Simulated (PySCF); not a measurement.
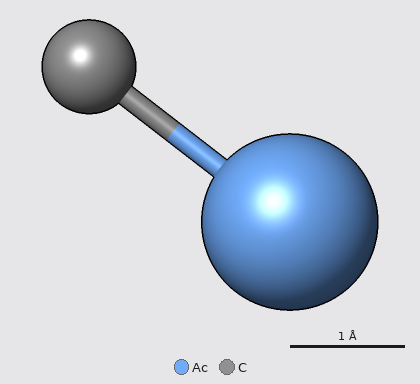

A diatomic species, drawn at its PBE/ANO-RCC-VDZP (UKS) bond length. The species is neutral and a spin quartet. Singly occupied orbitals: σ↑↑ π↑. Program: PySCF 2.14.0; spin-free X2C-1e, Gaussian nucleus.

Give the equilibrium distance, the harmonic wavenumber and the dissociation energy to ground-configuration atoms with HF/ANO-RCC-VDZP (ROHF); PBE/ANO-RCC-VDZP (UKS); PBE0/ANO-RCC-VDZP (UKS).

The species is CAc.

```
                  level  r_e (Å)  ω_e (cm⁻¹)  D_e (eV)
 HF/ANO-RCC-VDZP (ROHF)    2.240         656      1.81
 PBE/ANO-RCC-VDZP (UKS)    2.228         620      3.77
PBE0/ANO-RCC-VDZP (UKS)    2.210         648      3.46
```
